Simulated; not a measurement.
# Ionisation potential and electron affinity of WS2/WSe2 (heterobilayer)

How far do hybrids and GW move each band edge of WS2/WSe2 (heterobilayer) on an absolute scale?

Method: density functionals and G0W0, plane waves, PAW, Coulomb interaction cut off across the vacuum.

**1. The structure**

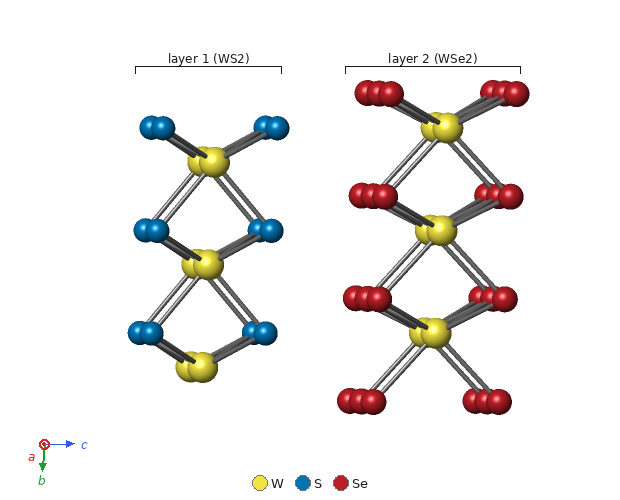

The cell as given, from the side, with the c axis across the page (tungsten yellow, sulfur blue, selenium red). 2×3×1 cells are drawn. Bonds to atoms that aren't drawn are left out. Some periodic images of atoms are drawn too.

The cell holds 6 atoms: 2 W, 2 S and 2 Se. Its edges and angles: a = 3.219 Å, b = 3.219 Å, c = 42.100 Å, α = 90.0°, β = 90.0°, γ = 120.0°. Regions: layer 1 (WS2), 3 atoms (1 W and 2 S); layer 2 (WSe2), 3 atoms (1 W and 2 Se). Vacuum lies along c.

The structure was relaxed with PBE-D3(BJ). In the band run's own cell and settings the largest force is 0.12 eV/Å. The runs that relaxed it are not among those shown. Spin-orbit coupling is left out unless a step names it. The default PAW set here is soft_2. Its files were made with PBE. The Coulomb interaction is cut off across the vacuum.

**2. PBE, 9×9×1 mesh**

The cheap functional maps the bands first; the places of the edges decide which points the dearer methods must see.

This step: DFT, PBE, plane waves, PAW.

input.yaml reads:

```yaml
crystal:
  lattice:
    - [3.2186971181, 0.0, 0.0]
    - [-1.6093485591, 2.7874734714, 0.0]
    - [0.0, 0.0, 42.1]
  atoms:
    - { symbol: W, position: [0.3333333333, 0.6666666667, 0.424600387] }
    - { symbol: S, position: [0.6666666667, 0.3333333333, 0.4614592014] }
    - { symbol: S, position: [0.6666666667, 0.3333333333, 0.3876700967] }
    - { symbol: W, position: [0.6666666667, 0.3333333333, 0.571715632] }
    - { symbol: Se, position: [0.0, 0.0, 0.6123299033] }
    - { symbol: Se, position: [0.0, 0.0, 0.5311489158] }
  periodic: [true, true, false]
kpoints:
  mp_grid: { grid: [9, 9, 1] }
  band_path:
    path:
      - [0, 0, 0]
      - [0.5, 0, 0]
      - [0.3333333333333, 0.3333333333333, 0]
      - [0, 0, 0]
    npoints: 10
hamiltonian:
  xc: pbe
scf:
  occupations: { method: fermi_dirac, width: 0.02 }
  n_extra_bands: 6
output:
  eigenvalues: true
  forces: true
  stress: true
  write_density: true
  write_potential: true
  elf: true
  volumetric_format: npy
```

On the command line:

```console
$ dft run input.yaml --threads 3 --pin off --max-ram 92160MiB --backend cuda --events-out ev --progress --plain --runs-dir out --devices 1 --max-vram 13GiB  # rebuilt from the run's record
```

Numbers of over 12 decimals in the logs are rounded to 6 here.

What it wrote:

```text
scf.n_extra_bands = 6 over 36 filled bands (N_el = 72.0): the run solves 42 bands
GPUs: using 1 of 1 available (devices: 1).
Engine: dft, x86_64-unknown-linux-gnu
Pseudopotentials: kind: paw
Pseudopotential: W, paw, valence charge 14, recommended cutoff 420 eV (normal), W.paw
Pseudopotential: S, paw, valence charge 6, recommended cutoff 420 eV (normal), S.paw
Pseudopotential: Se, paw, valence charge 16, recommended cutoff 420 eV (normal), Se.paw
Functional definition: PBE
  parameter kappa = 0.804
  parameter beta = 0.066725
  exchange = pbe_x(kappa = kappa, mu = beta*pi^2/3)
  correlation = pbe_c(beta = beta)
device memory: the entry about to start is reckoned to put 6.1 GiB on a device that reports 37.1 GiB free (of which the cap on the GPU budget leaves the run 13.0 GiB)
GPU FFT provider: cuFFT
GPU libraries: cuBLAS 13.8.2, cuFFT 12.4.0, cuSOLVER 12.3.4
Crystal: 6 atoms, lattice volume = 377.723 Å³
Basis set: ecut = 420 eV, 7497 PW (Γ), exchange–correlation on 48×48×576 points (8 copies of the dense FFT grid, shifted against one another)
Bands: 42, of which v1, the nominal top of the filled ones, is band 36 counted from 1 (35 counted from 0)
Symmetry: 6 space group operations
Space group: P3m1 (ITA 156), of the structure as read, at distance tolerance 7.2e-5 Å
k-points: 12 of 81 (time reversal used)
Non-local potential: W, projectors of the file, l = 0: 3, l = 1: 2, l = 2: 2, l = 3: 1
Non-local potential: S, projectors of the file, l = 0: 2, l = 1: 2, l = 2: 2
Non-local potential: Se, projectors of the file, l = 0: 2, l = 1: 2, l = 2: 3, l = 3: 1
PAW form: soft (Blöchl's): semilocal exchange-correlation on the pseudo side does not see the compensation charge
PAW one-centre angular grid: W, 590 points (default); XC on 64 Gauss nodes
PAW one-centre angular grid: S, 110 points (default); XC on 64 Gauss nodes
PAW one-centre angular grid: Se, 590 points (default); XC on 64 Gauss nodes
Initial density: superposition of atomic densities (neutral atoms: chi_scale 0, normalization atom), corrected by the library's trained network
Initial wavefunctions: pseudopotential atomic-orbital guess
GPU buffer pool allocated for 165888 grid points (all kernels)
GPU transforms: local potential and band sums: pruned to the plane-wave sphere, on 24×24×288
Functional: x = pbe(κ = 0.804, μ = 0.219515), c = pbe(β = 0.066725)
SCF iter   1: F=—  HF=-33515.912907 eV  |F-HF|=—  |Δ(HF+E_count)|=         —  Δρ=2.83e-3  dr2=5.25e-2  ethr=1.77e-3  ⟨swp⟩=13.9  Hψ=3064  notcnv=0
preconditioner: auto → Resta (q_TF=auto, 2.070 Å⁻¹)  ε∞=3.0  [insulator: Δε(μ)=1.035 eV  Ē_g=8.171 eV  σ=0.020 eV  W_gap=1.00  n_scr=26 (ndim 8)  ℏωp=11.5 eV  f_vac=0.691  D(μ)=0.00/eV (n_scr^D=0)  ε∞_Penn≈3.0  vacuum switching on, ρ_ref=4.8e-3 e/Å³]
SCF iter   2: F=—  HF=-33515.924342 eV  |F-HF|=—  |Δ(HF+E_count)|=   1.14e-2  Δρ=1.87e-3  dr2=6.27e-2  ethr=7.29e-5  ⟨swp⟩=4.1  Hψ=1267  notcnv=0  defer=16
SCF iter   3: F=—  HF=-33515.921767 eV  |F-HF|=—  |Δ(HF+E_count)|=   2.57e-3  Δρ=1.10e-3  dr2=5.49e-3  ethr=7.29e-5  ⟨swp⟩=3.2  Hψ=820  notcnv=0  defer=16
SCF iter   4: F=—  HF=-33515.924167 eV  |F-HF|=—  |Δ(HF+E_count)|=   2.40e-3  Δρ=5.04e-4  dr2=2.73e-3  ethr=7.63e-6  ⟨swp⟩=3.6  Hψ=989  notcnv=0  defer=16
SCF iter   5: F=—  HF=-33515.924019 eV  |F-HF|=—  |Δ(HF+E_count)|=   1.48e-4  Δρ=1.08e-4  dr2=5.19e-5  ethr=3.79e-6  ⟨swp⟩=2.8  Hψ=772  notcnv=0  defer=16
SCF iter   6: F=—  HF=-33515.924459 eV  |F-HF|=—  |Δ(HF+E_count)|=   4.40e-4  Δρ=5.82e-5  dr2=2.81e-5  ethr=7.21e-8  ⟨swp⟩=3.5  Hψ=1132  notcnv=0  defer=16
SCF iter   7: F=—  HF=-33515.924462 eV  |F-HF|=—  |Δ(HF+E_count)|=   2.07e-6  Δρ=2.18e-5  dr2=6.85e-6  ethr=3.91e-8  ⟨swp⟩=3.0  Hψ=820  notcnv=0  defer=16
SCF iter   8: F=—  HF=-33515.924462 eV  |F-HF|=—  |Δ(HF+E_count)|=   3.37e-7  Δρ=9.19e-6  dr2=6.59e-7  ethr=9.51e-9  ⟨swp⟩=3.2  Hψ=813  notcnv=0  defer=16
SCF iter   9: F=—  HF=-33515.924462 eV  |F-HF|=—  |Δ(HF+E_count)|=   1.57e-7  Δρ=6.67e-6  dr2=4.24e-7  ethr=9.15e-10  ⟨swp⟩=3.3  Hψ=1045  notcnv=0  defer=16
SCF iter  10: F=-33515.924462 eV  HF=-33515.924462 eV  |F-HF|=3.22e-8  |Δ(HF+E_count)|=   5.08e-8  Δρ=1.88e-6  dr2=2.37e-8  ethr=1.39e-10  ⟨swp⟩=24.8  Hψ=6100  notcnv=0
SCF 1 converged in 10 iterations: F = -33515.924462 eV  dr2 = 2.37e-8
[...]
device memory: the entry about to start is reckoned to put 4.1 GiB on a device that reports 40.9 GiB free (of which the cap on the GPU budget leaves the run 13.0 GiB)
NSCF: frozen V_eff on 31 k-points
WARN: The output density's exchange-correlation potential varies sharply where the density is thin. Do not read a vacuum level from v_tot or v_xc, or from such a field of the output density. On a cell that repeats whose density bears no net charge and no dipole along the vacuum's axis use v_es (v_loc + v_h of the components); under efield.dipole_correction with no amplitude use v_es + v_field, which holds any externa [...]
SCF converged after 10 iterations
Free energy (F): -33515.924462 eV
Harris-Foulkes:  -33515.924462 eV  (|F-HF|=3.22e-8)
Internal energy: -33515.924462 eV  (E = F + TS)
E sigma→0 (E₀):  -33515.924462 eV
Fermi energy:    -4.545848 eV
--- Per-component energies (eV) ---
  E_band       = -2279.214420
  E_kinetic    = 1356.209632
  E_local      = -360890.320902  (includes V_loc(G=0)·N_el)
  E_nonlocal   = -1132.661051
  E_hartree    = 179531.254548
  E_xc         = -938.880603
  E_vxc        = -852.067229  (∫ρ·V_xc dr)
  E_paw        = -22148.551841  (= ΣΔE_a)
  E_vpaw       = 177.177429  (= ΣTr[D̂ρ^β])
  E_aug_tail   = -0.001318  (compensation charges beyond the density's cutoff)
  E_ewald      = 170707.027073
  E_smearing   = -0.000000  (= −TS)
  E_closure    = -0.000000  (closes the sum)
  Σ components = -33515.924462   (vs F -33515.924462, Δ=0.00e0)
--- Forces (eV/Å), atoms counted from 1 ---
  atom   1  W     -0.00000000    -0.00000000    -0.08830372
  atom   2  S      0.00000000     0.00000000    -0.02901037
  atom   3  S      0.00000000     0.00000000    -0.12102966
  atom   4  W     -0.00000000    -0.00000000     0.08461650
  atom   5  Se     0.00000000    -0.00000000     0.12397924
  atom   6  Se     0.00000000     0.00000000     0.02973568
  max |Σ_I F_I| component: 1.23e-5 eV/Å
--- 2D stress c σ (N/m, compression-positive) ---
        4.345633      -0.000000       0.000000
       -0.000000       4.345633       0.000000
        0.000000       0.000000       0.000000
  P = ½ c Tr σ = 4.3456 N/m
--- Band table (eV; the first three rows and the last of 12) ---
  k-point 0: bands = [... 32 lower, -6.0511, -6.0511, -5.8587, -5.0497, -2.8998, -2.8998, -2.6970, -2.6970, ... 2 higher]
  k-point 1: bands = [... 32 lower, -6.3778, -6.1667, -5.8802, -5.3312, -3.0334, -2.9609, -2.8710, -2.5493, ... 2 higher]
  k-point 2: bands = [... 32 lower, -6.6625, -6.5376, -6.2761, -6.0108, -3.4473, -3.1579, -3.0287, -2.6434, ... 2 higher]
  k-point 11: bands = [... 32 lower, -7.8749, -7.6753, -5.6908, -5.0818, -4.0349, -3.1139, -2.5175, -2.3534, ... 2 higher]
```

Wall time 10 s (1 × NVIDIA H100 80GB HBM3 (shared by 6 runs) with 3 threads of AMD EPYC 7R13 (Zen 3), shared host); peak memory 1.1 GiB; 14 s of CPU time.

Reading the cycles: dr2 is the Hartree energy of the density residual (eV), the measure of convergence; HF is the Harris–Foulkes estimate of the energy, which meets the free energy F at convergence.

Numbers from this step:

- filled bands: 36
- gap: 1.015 eV
- valence top at: Γ
- conduction bottom at: K
- least direct gap: 1.047 eV
- cell height: 42.1 Å
- thickness between outer atoms: 9.458 Å
- ionisation potential (top face): 4.959 eV
- electron affinity (top face): 3.944 eV

The gap is indirect, with the least direct gap 0.03 eV higher.

Table of planar mean of the electrostatic potential energy by height above the sheet's middle:

```csv
height above the sheet's middle (Å),planar mean of the electrostatic potential energy (eV)
-10.0,0.0907
-7.5,0.0814
-5.0,-11.9
-2.5,-14.2
0.0,-1.42
2.5,-16.0
5.0,-9.83
7.5,-0.106
10.0,-0.0907
```

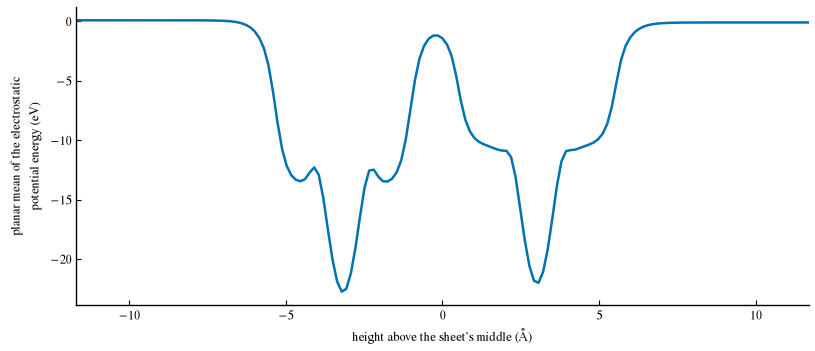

Planar mean of the electrostatic potential energy against height above the sheet's middle.

**3. HSE06, 9×9×1 mesh**

HSE06 mixes in a quarter of exact exchange at short range. Exchange couples all pairs of k points, which makes a full band path dear, so levels are read on the mesh and at chosen points.

This step: DFT, HSE06, plane waves, PAW.

input.yaml: that of step 2 with these lines changed.

```diff
@@ -16,12 +16,8 @@
   band_path:
-    path:
-      - [0, 0, 0]
-      - [0.5, 0, 0]
-      - [0.3333333333333, 0.3333333333333, 0]
-      - [0, 0, 0]
-    npoints: 10
+    path: [[0.0, 0.0, 0.0], [0.5, 0.0, 0.0], [0.3333333333, 0.3333333333, 0.0]]
+    npoints: 1
 hamiltonian:
-  xc: pbe
+  xc: hse06
 scf:
-  occupations: { method: fermi_dirac, width: 0.02 }
+  occupations: { method: fixed }
   n_extra_bands: 6
@@ -29,7 +25 @@
   eigenvalues: true
-  forces: true
-  stress: true
-  write_density: true
-  write_potential: true
-  elf: true
-  volumetric_format: npy
```

What it wrote:

```text
[...]
GPUs: using 1 of 1 available (devices: 1).
[...]
davidson cushion auto → on  (no smearing: the cushion is to keep the highest requested band from converging to the state above it; pin scf.eigensolver.cushion to override)
[...]
GPU FFT provider: cuFFT
GPU libraries: cuBLAS 13.8.2, cuFFT 12.4.0, cuSOLVER 12.3.4
Crystal: 6 atoms, lattice volume = 377.723 Å³
Basis set: ecut = 420 eV, 7497 PW (Γ)
Bands: 42, of which v1, the nominal top of the filled ones, is band 36 counted from 1 (35 counted from 0)
[... 1 set-up line left out ...]
[...]
k-points: 12 of 81 (time reversal used)
[...]
GPU buffer pool allocated for 165888 grid points (all kernels)
[...]
SCF iter   1: F=—  HF=-33515.915869 eV  |F-HF|=—  |Δ(HF+E_count)|=         —  Δρ=3.65e-3  dr2=9.23e-2  ethr=1.77e-3  ⟨swp⟩=8.4  Hψ=2395  notcnv=0
[...]
NSCF: frozen V_eff on 3 k-points
hybrid SCF converged: 2 outer / 15 inner (+8 warm-up), last move |dexx| = 2.56e-6 eV, tail = 1.86e-7 eV
Stability not checked: this state was not tested for a lower state beside it, because the functional holds exact exchange (a hybrid, or Hartree-Fock), whose exchange loop this test does not read (fock_operator; see scf.lower_state_search)
Free energy (F): -33521.931336 eV
Frozen-core exchange: fock
[...]
Internal energy: -33521.931336 eV  (E = F + TS)
E sigma→0 (E₀):  -33521.931336 eV
Fermi energy:    -5.442394 eV
[...]
--- Band table (eV; the first three rows and the last of 12) ---
  k-point 0: bands = [... 32 lower, -6.5542, -6.5542, -6.3205, -5.4424, -2.6090, -2.6090, -2.4374, -2.4374, ... 2 higher]
  k-point 1: bands = [... 32 lower, -6.9209, -6.7230, -6.3587, -5.7569, -2.7926, -2.6810, -2.6338, -2.2257, ... 2 higher]
  k-point 2: bands = [... 32 lower, -7.3022, -7.1631, -6.8169, -6.5082, -3.2636, -2.9496, -2.8032, -2.3369, ... 2 higher]
  k-point 11: bands = [... 32 lower, -8.7072, -8.4238, -6.1049, -5.4549, -4.0013, -2.9634, -2.2317, -2.0009, ... 2 higher]
  the weakly bound empty levels are not read free of the cell's end (exact_exchange)
```

Run time: 43 s. Hardware: 1 × NVIDIA H100 80GB HBM3 (shared by 6 runs) with 3 threads; peak memory 2.1 GiB.

Numbers from this step:

```
gap                             : 1.441 eV
valence top at                  : Γ
conduction bottom at            : K
least direct gap                : 1.454 eV
cell height                     : 42.1 Å
thickness between outer atoms   : 9.458 Å
ionisation potential (top face) : 5.370 eV
electron affinity (top face)    : 3.929 eV
exact-exchange fraction         : 0.25
```

The gap stands +0.43 eV against PBE.

**4. G0W0@PBE, 339 bands, 9×9×1 mesh**

G0W0 replaces the xc potential by the self-energy, built once from these orbitals. Only a window of levels is corrected, while the sums run over the empty bands that the input names.

This step: G0W0 on PBE, plane waves, PAW.

input.yaml: that of step 3 with these lines changed.

```diff
@@ -15,11 +15,11 @@
   mp_grid: { grid: [9, 9, 1] }
-  band_path:
-    path: [[0.0, 0.0, 0.0], [0.5, 0.0, 0.0], [0.3333333333, 0.3333333333, 0.0]]
-    npoints: 1
 hamiltonian:
-  xc: hse06
+  xc: pbe
 scf:
   occupations: { method: fixed }
-  n_extra_bands: 6
-output:
-  eigenvalues: true
+gw:
+  n_empty_bands: 303
+  ecut_chi: 50
+  qp_bands: [v2, c2]
+  qp_kpoints: band_edges
+  screening: { model: contour_deformation }
```

What it wrote:

```text
GPUs: using 1 of 1 available (devices: 1).
[...]
GPU FFT provider: cuFFT
GPU libraries: cuBLAS 13.8.2, cuFFT 12.4.0, cuSOLVER 12.3.4
Crystal: 6 atoms, lattice volume = 377.723 Å³
Basis set: ecut = 420 eV, 7497 PW (Γ)
Bands: 44, of which v1, the nominal top of the filled ones, is band 36 counted from 1 (35 counted from 0)
[... 1 set-up line left out ...]
[...]
k-points: 12 of 81 (time reversal used)
[...]
1    38     -2.9608   -13.7905    -3.7440   -18.3106  0.7481    -2.1686    -2.1848  root
[...]
11    35     -5.6907   -18.8602     0.6683   -18.2948  0.7482    -5.5879    -5.5877  root
    11    36     -5.0818   -18.3627     0.7364   -17.6795  0.7502    -5.0286    -5.0286  root
    11    37     -4.0348   -15.7805    -3.1881   -19.7042  0.7488    -3.2878    -3.2992  root
    11    38     -3.1139   -15.7521    -3.4999   -19.9700  0.7462    -2.3840    -2.3958  root
[key lines of the parts left out:]
SCF converged after 10 iterations
Free energy (F): -33515.924547 eV
Fermi energy:    -5.049577 eV
```

The job ended after 81 s (1 × NVIDIA H100 80GB HBM3 (shared by 6 runs) with 3 threads; peak memory 2 GiB).

Numbers from this step:

- bands summed: 339
- plane waves in the screening matrix: 283
- G0W0 gap on the mesh: 1.633 eV
- k of the valence top: 0, 0, 0
- k of the conduction bottom: 0.3333, 0.3333, 0
- starting gap on the mesh: 1.015 eV
- least direct G0W0 gap on the computed points: 1.729 eV

The gap on the mesh goes from 1.01 eV to 1.63 eV, a correction of +0.62 eV. Between the two edge states, bare exchange in place of the xc potential would open the gap by 4.70 eV, and correlation takes back 4.08 eV.

**5. G0W0@PBE, 768 bands, 9×9×1 mesh**

Bands and screening cutoff are moved together, since each hides the error of the other.

input.yaml: that of step 4 with these lines changed.

```diff
@@ -19,5 +19,6 @@
   occupations: { method: fixed }
+  convergence: { dr2_threshold: 1.0e-10 }
 gw:
-  n_empty_bands: 303
-  ecut_chi: 50
+  n_empty_bands: 732
+  ecut_chi: 90.0
   qp_bands: [v2, c2]
```

What it wrote:

```text
GPUs: using 1 of 1 available (devices: 1).
[...]
GPU FFT provider: cuFFT
GPU libraries: cuBLAS 13.8.2, cuFFT 12.4.0, cuSOLVER 12.3.4
Crystal: 6 atoms, lattice volume = 377.723 Å³
Basis set: ecut = 420 eV, 7497 PW (Γ)
Bands: 44, of which v1, the nominal top of the filled ones, is band 36 counted from 1 (35 counted from 0)
[... 1 set-up line left out ...]
[...]
k-points: 12 of 81 (time reversal used)
[...]
1    38     -2.9604   -13.7905    -4.0288   -18.3106  0.7422    -2.4633    -2.4691  root
[...]
11    35     -5.6903   -18.8602     0.3837   -18.2948  0.7427    -5.8725    -5.8720  root
    11    36     -5.0813   -18.3627     0.4559   -17.6795  0.7453    -5.3094    -5.3086  root
    11    37     -4.0344   -15.7805    -3.4850   -19.7042  0.7421    -3.5921    -3.5957  root
    11    38     -3.1134   -15.7520    -3.8047   -19.9700  0.7395    -2.6966    -2.7001  root
[key lines of the parts left out:]
SCF converged after 14 iterations
Free energy (F): -33515.924547 eV
Fermi energy:    -5.049129 eV
```

The job ended after 3 min (1 × NVIDIA H100 80GB HBM3 (shared by 6 runs) with 3 threads; peak memory 3.7 GiB).

Numbers from this step:

* bands summed: 768
* plane waves in the screening matrix: 791
* G0W0 gap on the mesh: 1.652 eV
* k of the valence top: 0, 0, 0
* k of the conduction bottom: 0.3333, 0.3333, 0
* starting gap on the mesh: 1.015 eV
* least direct G0W0 gap on the computed points: 1.713 eV

Against the run with 9×9×1 mesh, 303 empty bands, screening to 50 eV, the gap moves by +0.018 eV.

**6. Edges on one scale**

Energies in eV below the vacuum level of the top face. Times are wall times on 1 × NVIDIA H100 80GB HBM3 (shared by 6 runs) with 3 threads of AMD EPYC 7R13 (Zen 3), shared host, good to a factor of about two.

```csv
level,mesh,ionisation potential,electron affinity,difference,time
PBE,9×9×1,4.96,3.94,1.01,10 s
HSE06,9×9×1,5.37,3.93,1.44,43 s
"G0W0@PBE, 339 bands",9×9×1,4.84,3.21,1.63,81 s
"G0W0@PBE, 768 bands",9×9×1,5.16,3.51,1.65,3 min
```

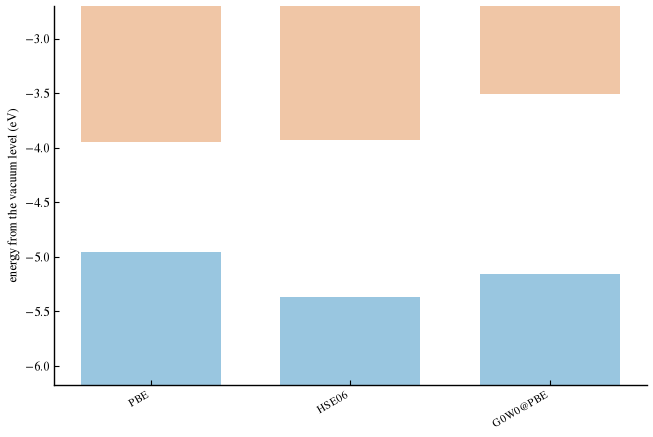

Valence (lower) and conduction (upper) bands against the vacuum level.

**7. What came out**

```yaml
pbe: IP 4.96 eV, EA 3.94 eV
hse06: IP 5.37 eV, EA 3.93 eV
g0w0_pbe_768_bands_short_of_the_band_limit: IP 5.16 eV, EA 3.51 eV
estimated_g0w0_limit: IP 5.41 eV, EA 3.74 eV
known_limits: not at the basis limit; coarse mesh for a sheet; no spin-orbit coupling
```

**Reading.** From 339 to 768 bands the ionisation potential grows by +0.32 eV while the gap changes by +0.02 eV. A line in one over the bands estimates limits of 5.41 eV and 3.74 eV. Against PBE, G0W0 at that limit moves the valence edge by −0.45 eV and the conduction edge by +0.20 eV. The sheet has a dipole: the vacuum levels of its two faces differ (by 0.18 eV in one of the runs), so the bottom face's values shift. Absolute G0W0 levels, the valence edge above all, usually converge more slowly with bands than the gap, and all values hold for this one mesh. The mesh in the plane is coarse for a sheet; gap and any exciton binding can still move on denser ones. The many-body steps are scalar-relativistic: spin-orbit coupling is not in them.

[Paths, hosts, dates, memory and timing lines, banners, echoed tables and standing remarks are left out of the program output.]

[Logs are printed without paths, hosts, clocks, repeated set-up lines and the standing remarks that a program may print on its own settings, such as how far it seeks lower states.]

[Runs of the session that timed out or met a known fault of the program may be left out.]

[Cells called generated may have been cut or substituted from an entry of the Crystallography Open Database or the Materials Project.]

[Hosts, paths, dates, database ids (printed as entryN), source tags and the programs' standing remarks are cut or masked in the printed files.]
